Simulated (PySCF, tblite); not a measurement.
**C₅H₁₁GeNO₂: geometry, infrared bands and NMR shifts**

What infrared bands and NMR shifts should C₅H₁₁GeNO₂ (`CC[O][GeH2]/[N]=C\C(C)=O`) show?

Computed with tblite 0.8.0 and PySCF 2.14.0, with density-fitted response routines of our own, on a single molecule in the gas phase. Atoms count from 0, in the outputs and in this text.

### 1 Starting geometry

20 atoms, charge 0, multiplicity 1; geometry from: force field or distance geometry start.

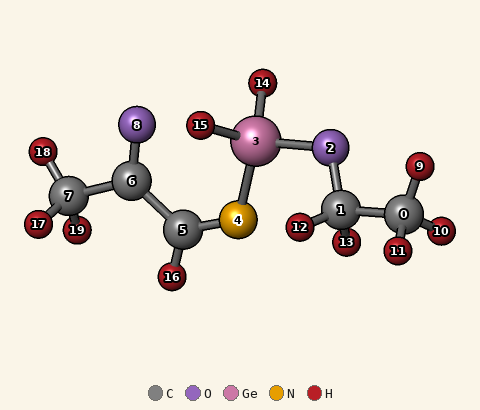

The starting geometry (carbon grey, oxygen purple, germanium pink, nitrogen amber, hydrogen red), atoms numbered.

### 2 Relaxing the molecule with GFN2-xTB

The job: settings as JSON, then the geometry in Å.

```
{"job": {"kind": "relax", "xc": "GFN2-xTB", "basis": "xTB"}, "charge": 0, "multiplicity": 1}
C     -4.049400    -0.048800    -0.580500
C     -2.549400    -0.036700    -0.523600
O     -2.061700     0.805000     0.491700
Ge    -0.278200     0.837400     0.575700
N      0.350600    -0.807600     0.070200
C      1.604500    -0.982300    -0.115900
C      2.614300     0.065000     0.073900
C      4.065000    -0.225700    -0.145600
O      2.336700     1.231900     0.435700
H     -4.511800     0.909700    -0.198800
H     -4.409300    -0.876300     0.047700
H     -4.347800    -0.233300    -1.631500
H     -2.094600     0.167000    -1.490900
H     -2.243500    -1.079500    -0.195400
H      0.092200     1.306800     1.991600
H      0.261500     1.888400    -0.427300
H      1.988000    -1.964800    -0.424200
H      4.248100    -0.189600    -1.255200
H      4.692600     0.521500     0.345400
H      4.286900    -1.277500     0.134700
```

The run is started by

```bash
$ OMP_NUM_THREADS=1 python probes_run.py task.json out
```

One launch serves the whole session: the jobs run in the order shown.

Standard output:

```text
step      E/eV     max force
  0    -796.08297    3.021
  1    -796.30367    2.546
  2    -796.39770    0.618
  3    -796.44056    0.634
  4    -796.48579    0.542
  5    -796.51196    0.547
  6    -796.54184    0.397
  7    -796.56041    0.294
  8    -796.57547    0.338
  9    -796.59307    0.357
 10    -796.60710    0.274
 11    -796.61785    0.251
 12    -796.62741    0.285
 13    -796.63788    0.398
 14    -796.65004    0.411
 15    -796.66160    0.280
 16    -796.66908    0.180
 17    -796.67386    0.156
 18    -796.67815    0.188
 19    -796.68162    0.142
 20    -796.68449    0.134
 21    -796.68723    0.107
 22    -796.68990    0.165
 23    -796.69221    0.182
 24    -796.69415    0.136
 25    -796.69596    0.092
 26    -796.69796    0.098
 27    -796.70053    0.164
 28    -796.70376    0.225
 29    -796.70739    0.224
 30    -796.71121    0.169
 31    -796.71497    0.149
 32    -796.71825    0.152
 33    -796.72108    0.151
 34    -796.72357    0.113
 35    -796.72578    0.105
 36    -796.72797    0.115
 37    -796.73030    0.124
 38    -796.73273    0.133
 39    -796.73506    0.149
 40    -796.73688    0.127
 41    -796.73806    0.147
 42    -796.73939    0.098
 43    -796.74113    0.101
 44    -796.74342    0.110
 45    -796.74519    0.105
 46    -796.74677    0.087
 47    -796.74822    0.093
 48    -796.74964    0.081
 49    -796.75068    0.083
 50    -796.75146    0.062
 51    -796.75211    0.061
 52    -796.75270    0.064
 53    -796.75321    0.052
 54    -796.75364    0.050
 55    -796.75407    0.054
 56    -796.75461    0.067
 57    -796.75525    0.067
 58    -796.75591    0.053
 59    -796.75650    0.047
 60    -796.75698    0.060
 61    -796.75737    0.064
 62    -796.75771    0.056
 63    -796.75802    0.044
 64    -796.75833    0.041
 65    -796.75865    0.041
 66    -796.75898    0.040
 67    -796.75928    0.043
 68    -796.75956    0.040
 69    -796.75982    0.036
 70    -796.76010    0.040
 71    -796.76044    0.045
 72    -796.76084    0.055
 73    -796.76124    0.056
 74    -796.76158    0.038
 75    -796.76187    0.042
 76    -796.76219    0.044
 77    -796.76256    0.061
 78    -796.76295    0.060
 79    -796.76330    0.042
 80    -796.76366    0.045
 81    -796.76412    0.058
 82    -796.76470    0.068
 83    -796.76525    0.050
 84    -796.76562    0.039
 85    -796.76586    0.036
 86    -796.76606    0.044
 87    -796.76632    0.037
 88    -796.76655    0.037
 89    -796.76675    0.035
 90    -796.76697    0.035
 91    -796.76726    0.035
 92    -796.76761    0.043
 93    -796.76794    0.036
 94    -796.76822    0.036
 95    -796.76849    0.039
 96    -796.76882    0.050
 97    -796.76919    0.066
 98    -796.76954    0.060
 99    -796.76987    0.043
100    -796.77024    0.048
101    -796.77074    0.054
102    -796.77137    0.067
103    -796.77201    0.062
104    -796.77244    0.040
105    -796.77264    0.048
106    -796.77282    0.034
107    -796.77297    0.043
108    -796.77320    0.036
109    -796.77337    0.036
110    -796.77361    0.032
111    -796.77383    0.033
112    -796.77402    0.034
113    -796.77426    0.034
114    -796.77453    0.036
115    -796.77477    0.044
116    -796.77494    0.035
117    -796.77504    0.024
118    -796.77513    0.021
119    -796.77522    0.026
120    -796.77528    0.023
121    -796.77531    0.014
122    -796.77533    0.010
123    -796.77535    0.009
```

Along the way: (not every step is listed)

```csv
step,energy from step 0 (eV),largest force (eV/Å)
0,0.0000,3.0207
1,-0.2207,2.5458
2,-0.3147,0.6178
3,-0.3576,0.6341
4,-0.4028,0.5418
5,-0.4290,0.5468
6,-0.4589,0.3966
7,-0.4774,0.2941
8,-0.4925,0.3379
19,-0.5986,0.1425
30,-0.6282,0.1688
41,-0.6551,0.1472
52,-0.6697,0.0641
63,-0.6750,0.0439
74,-0.6786,0.0384
85,-0.6829,0.0361
96,-0.6858,0.0496
107,-0.6900,0.0429
118,-0.6922,0.0210
119,-0.6922,0.0262
120,-0.6923,0.0233
121,-0.6923,0.0136
122,-0.6924,0.0103
123,-0.6924,0.0094
```

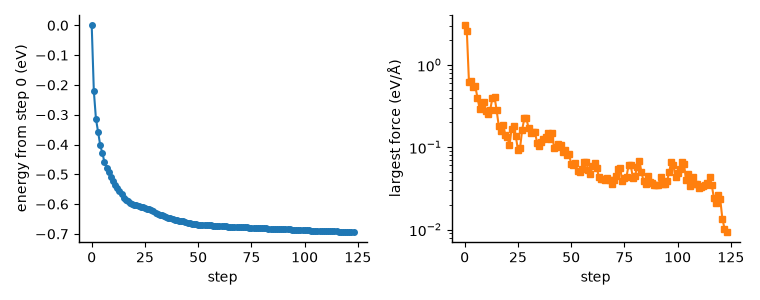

Energy and force, step by step.

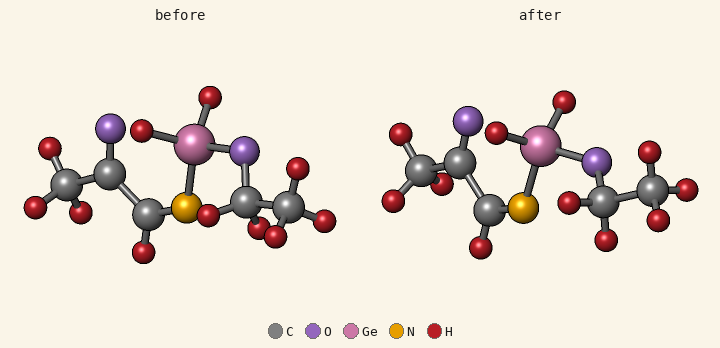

Before and after, at one scale.

Close pairs (by a distance rule), those that changed most:

```
   bond  before (Å)  after (Å)  change (Å)
Ge3–H14       1.537      1.488      -0.049
  C0–H9       1.131      1.087      -0.043
Ge3–H15       1.550      1.508      -0.042
  C6–O8       1.253      1.212      -0.041
 O2–Ge3       1.786      1.746      -0.039
 C1–H13       1.135      1.096      -0.039
 Ge3–N4       1.832      1.870      +0.038
 C7–H17       1.125      1.089      -0.037
```

The final coordinates are the input of the step that follows.

### 3 Harmonic vibrations with GFN2-xTB

The job: settings as JSON, then the geometry in Å.

```
{"job": {"kind": "ir", "xc": "GFN2-xTB", "basis": "xTB"}, "charge": 0, "multiplicity": 1}
C     -4.210630     0.043855    -0.287049
C     -2.759453    -0.119430    -0.714997
O     -1.921032     0.338161     0.323117
Ge    -0.227950     0.762032     0.260228
N      0.617454    -0.792945    -0.342639
C      1.859790    -0.954194    -0.340277
C      2.799142     0.101294     0.158782
C      4.258752    -0.219779     0.125954
O      2.339999     1.152527     0.549443
H     -4.417051     1.090376    -0.076372
H     -4.396699    -0.531294     0.616082
H     -4.875061    -0.300437    -1.075470
H     -2.577804     0.450331    -1.635522
H     -2.542942    -1.173431    -0.924970
H     -0.075969     1.143066     1.690748
H     -0.015851     1.839487    -0.772730
H      2.292350    -1.879131    -0.721069
H      4.547374    -0.495137    -0.887002
H      4.846561     0.630809     0.460539
H      4.453873    -1.075482     0.770774
```

Standard output:

```text
mode    cm-1     km/mol
  1      -9.8      0.94
  2      33.5      1.64
  3      53.5      1.41
  4      86.2      1.56
  5     109.7      1.14
  6     131.8     13.36
  7     159.1      9.93
  8     195.0      5.95
  9     220.5      1.46
 10     253.9      4.11
 11     272.7      6.87
 12     313.2     28.90
 13     405.1     75.27
 14     440.1      3.54
 15     491.2     33.00
 16     547.2     55.93
 17     566.7    125.18
 18     671.7     12.79
 19     681.6     61.78
 20     693.8    252.34
 21     731.9    144.26
 22     827.9      2.78
 23     835.7     10.31
 24     875.2     26.51
 25     946.3     42.89
 26     989.1     21.23
 27     995.3     21.43
 28    1080.3     59.40
 29    1121.5    128.77
 30    1146.7     10.47
 31    1175.1    127.12
 32    1261.9      0.52
 33    1272.5     14.18
 34    1341.4     15.60
 35    1362.6     49.43
 36    1397.8      7.50
 37    1440.6     17.35
 38    1444.0     14.32
 39    1477.8      2.41
 40    1490.2      0.89
 41    1498.3      2.42
 42    1684.6     56.22
 43    1722.4     98.13
 44    1896.8    271.47
 45    2058.4    298.18
 46    2866.9     68.42
 47    2903.1     52.18
 48    2938.9     61.36
 49    3017.1      2.98
 50    3026.9      1.71
 51    3036.1     37.62
 52    3040.0     33.54
 53    3047.4     24.69
 54    3057.2      7.65
```

The strongest bands and the atoms that carry them (share of the mass-weighted mode):

| cm⁻¹ | km/mol | atoms |
| --- | --- | --- |
| 567 | 125.2 | O2 52 %, C1 10 % |
| 694 | 252.3 | H14 51 %, H15 43 % |
| 732 | 144.3 | H14 72 %, H15 23 % |
| 1122 | 128.8 | C1 37 %, O2 20 %, H11 14 % |
| 1175 | 127.1 | C6 53 %, H18 17 %, H16 14 %, C7 13 % |
| 1722 | 98.1 | C6 54 %, O8 32 % |
| 1897 | 271.5 | H15 96 % |
| 2058 | 298.2 | H14 95 % |

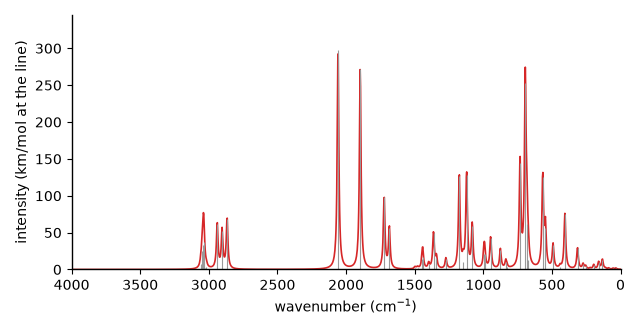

The infrared spectrum from these modes, unscaled. Lines are broadened to a width of 14 cm⁻¹ (Lorentzian).

### 4 Nuclear shieldings: PBE0/pcSseg-1

Same as in step 3 but for these lines:

```diff
@@ -1,2 +1,2 @@
-{"job": {"kind": "ir", "xc": "GFN2-xTB", "basis": "xTB"}, "charge": 0, "multiplicity": 1}
+{"job": {"kind": "nmr", "xc": "PBE0", "basis": "pcSseg-1"}, "charge": 0, "multiplicity": 1}
 C     -4.210630     0.043855    -0.287049
```

Method: GIAO PBE0/pcSseg-1 NMR shielding, non-relativistic, gas phase.

Standard output:

```text
coarse grid: 75992 points
cycle   1  E = -2478.1045956272  dE =  5.521e-01  |g| = 1.350e+00  |ddm| = 4.073e+00
cycle   2  E = -2477.4630307127  dE =  6.416e-01  |g| = 2.258e+00  |ddm| = 2.758e+00
cycle   3  E = -2478.3343227163  dE = -8.713e-01  |g| = 3.843e-01  |ddm| = 2.170e+00
cycle   4  E = -2478.3583326540  dE = -2.401e-02  |g| = 1.242e-01  |ddm| = 3.300e-01
cycle   5  E = -2478.3602220199  dE = -1.889e-03  |g| = 5.590e-02  |ddm| = 1.242e-01
cycle   6  E = -2478.3607913478  dE = -5.693e-04  |g| = 8.563e-03  |ddm| = 4.634e-02
cycle   7  E = -2478.3608020204  dE = -1.067e-05  |g| = 3.565e-03  |ddm| = 8.862e-03
cycle   8  E = -2478.3608044542  dE = -2.434e-06  |g| = 1.240e-03  |ddm| = 3.405e-03
final grid: 161584 points
cycle   9  E = -2478.3608896505  dE =  8.848e-07  |g| = 2.469e-03  |ddm| = 3.300e-03
cycle  10  E = -2478.3608854286  dE =  4.222e-06  |g| = 5.121e-03  |ddm| = 5.792e-03
cycle  11  E = -2478.3608909046  dE = -5.476e-06  |g| = 2.188e-04  |ddm| = 3.938e-03
cycle  12  E = -2478.3608909132  dE = -8.588e-09  |g| = 3.007e-05  |ddm| = 1.801e-04
cycle  13  E = -2478.3608909134  dE = -1.701e-10  |g| = 1.053e-05  |ddm| = 3.423e-05
converged SCF energy = -2478.3608909134

GIAO shielding tensors (ppm)
atom      isotropic    diamagn.    paramagn.     s11        s22        s33       span
  0 C      165.505     246.304     -80.799    147.646    163.239    185.630     37.984
  1 C      121.918     242.999    -121.081     92.778    106.577    166.399     73.621
  2 O      277.298     405.549    -128.250    238.993    269.430    323.473     84.480
  3 Ge    1368.105    2759.650   -1391.545   1258.660   1345.290   1500.365    241.705
  4 N     -217.990     336.043    -554.033   -687.403   -230.447    263.879    951.282
  5 C       19.790     255.696    -235.906    -79.592     34.908    104.054    183.646
  6 C       -5.655     255.900    -261.554   -109.528     -6.902     99.465    208.993
  7 C      157.317     252.094     -94.777    135.473    148.162    188.317     52.844
  8 O     -295.104     408.684    -703.788   -875.534   -375.515    365.737   1241.272
  9 H       30.258      28.553       1.704     26.499     28.868     35.405      8.907
 10 H       30.147      28.964       1.183     26.664     28.411     35.365      8.701
 11 H       30.750      26.226       4.525     26.870     27.762     37.619     10.750
 12 H       27.795      31.714      -3.919     22.663     28.106     32.616      9.953
 13 H       27.140      32.104      -4.964     21.116     27.672     32.633     11.517
 14 H       26.277      31.945      -5.667     17.850     23.826     37.156     19.305
 15 H       26.273      31.866      -5.592     19.049     23.080     36.691     17.641
 16 H       22.514      33.871     -11.357     20.791     22.033     24.718      3.927
 17 H       29.180      27.982       1.198     26.265     27.840     33.434      7.168
 18 H       29.225      26.277       2.948     25.547     28.421     33.707      8.160
 19 H       29.204      27.929       1.276     26.373     27.663     33.577      7.204
```

Run time: 1.8 min. Hardware: 1 thread of Arm Neoverse N1, shared host; peak memory 1.1 GiB.

The references, computed at this level on geometries of the same kind, shield at (ppm): 1H TMS 31.72, 13C TMS 186.9, 15N NH3 267.7, 17O H2O 336.1, 73Ge GeMe4 1331. Their shielding less the atom's gives the shift. The references are single molecules in the gas phase, so shifts against H2O, NH3, PH3, H3PO4 or CFCl3 are not on the usual liquid scales and can be off by tens of ppm. Atoms listed in one row are averaged.

```
        atoms                                  environment  σ (ppm)  δ (ppm)
           C6                       ketone carbonyl carbon     -5.7    192.6
           C5                                   C=N carbon     19.8    167.1
           C1                          sp3 CH2 bonded to O    121.9     65.0
           C7                methyl carbon α to a carbonyl    157.3     29.6
           C0                                methyl carbon    165.5     21.4
          H16                     hydrogen on a C=N carbon    22.51     9.20
     H14, H15       hydrogen on a germanium bonded to N, O    26.28     5.44
     H12, H13           hydrogen on an sp3 CH2 bonded to O    27.47     4.25
H17, H18, H19  hydrogen on a methyl carbon α to a carbonyl    29.20     2.51
 H9, H10, H11                  hydrogen on a methyl carbon    30.38     1.33
           O8                                ketone oxygen   -295.1    631.2
           O2                       oxygen bonded to C, Ge    277.3     58.8
          Ge3                germanium bonded to N, O, 2 H     1368      -37
           N4                               imine nitrogen   -218.0    485.7
```

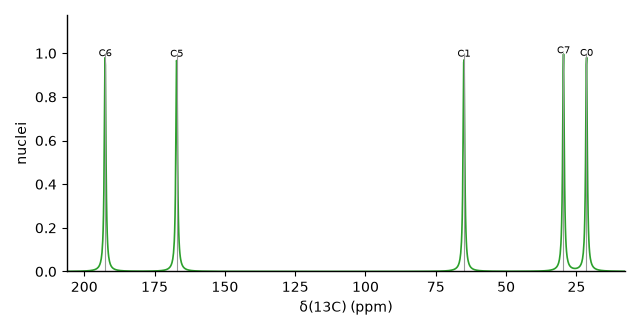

13C lines at the computed shifts, without couplings. Lines are broadened to a width of 0.68 ppm (Lorentzian).

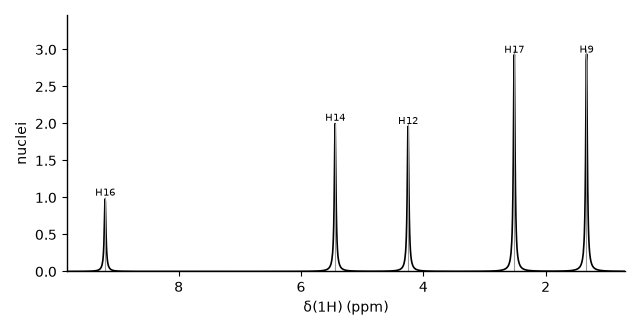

1H lines at the computed shifts, without couplings. Lines are broadened to a width of 0.03 ppm (Lorentzian).

The run also stored atomic charges by several schemes (e):

```csv
atoms,Mulliken,IAO,Hirshfeld,ESP fit
C0,-0.28,-0.42,-0.13,-0.43
C1,0.05,-0.03,0.00,0.50
O2,-0.74,-0.64,-0.25,-0.59
Ge3,0.86,0.95,0.41,0.76
N4,-0.58,-0.44,-0.21,-0.49
C5,0.13,-0.02,0.02,0.07
C6,0.15,0.35,0.17,0.71
C7,-0.24,-0.48,-0.12,-0.60
O8,-0.37,-0.38,-0.18,-0.52
```

Hirshfeld charges:

C0 -0.13; C1 0.00; O2 -0.25; Ge3 0.41; N4 -0.21; C5 0.02; C6 0.17; C7 -0.12; O8 -0.18; H9 0.04; H10 0.04; H11 0.04; H12 0.03; H13 0.03; H14 -0.06; H15 -0.07; H16 0.05; H17 0.06; H18 0.06; H19 0.06

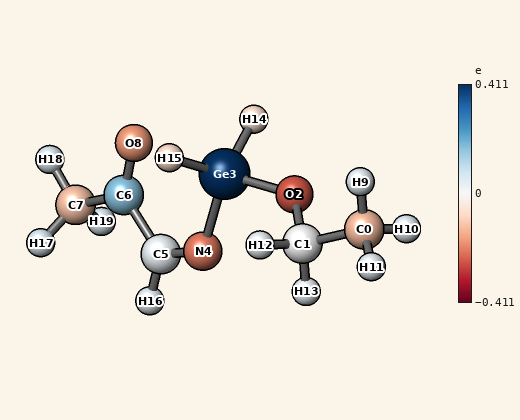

Hirshfeld charges, as colours on the atoms.

Mayer bond orders: C0–C1 1.07, C1–O2 0.90, O2–Ge3 0.84, Ge3–N4 0.76, N4–C5 1.93, C5–C6 0.92, C6–C7 1.01, C6–O8 1.91.

### 5 Outcome

```
                                                              quantity                               value
                             strongest single infrared mode (GFN2-xTB)               2058 cm⁻¹, 298 km/mol
                                          zero-point energy (GFN2-xTB)                       93.4 kcal/mol
                                13C shifts against TMS (PBE0/pcSseg-1)  192.6, 167.1, 65.0, 29.6, 21.4 ppm
1H shifts against TMS (PBE0/pcSseg-1, means over atoms taken as alike)    9.20, 5.44, 4.25, 2.51, 1.33 ppm
                                17O shifts against H2O (PBE0/pcSseg-1)                     631.2, 58.8 ppm
                             73Ge shifts against GeMe4 (PBE0/pcSseg-1)                             -37 ppm
                                15N shifts against NH3 (PBE0/pcSseg-1)                           485.7 ppm
```

The optimisation took 123 steps and gained 0.692 eV; among the close pairs (by a distance rule), Ge3–H14 changed most, from 1.537 to 1.488 Å. The lowest mode is slightly imaginary (10i cm⁻¹), a soft motion within the noise of the Hessian, so the minimum is not strictly shown. The strongest single mode, at 2058 cm⁻¹, moves mainly H14. GFN2-xTB is a fitted tight-binding method: band positions and strengths are rough. Its intensities can rank the bands wrongly. C6 (ketone carbonyl carbon) lies farthest downfield among carbon, at 192.6 ppm; the double bond to the heteroatom, with no lone-pair donor beside it, deshields it most. At PBE0/pcSseg-1: Shielding is most anisotropic at O8 (span 1241 ppm, paramagnetic term -704 ppm). Spin-orbit coupling is left out, which matters for shieldings and couplings at and beside the heavy atoms.
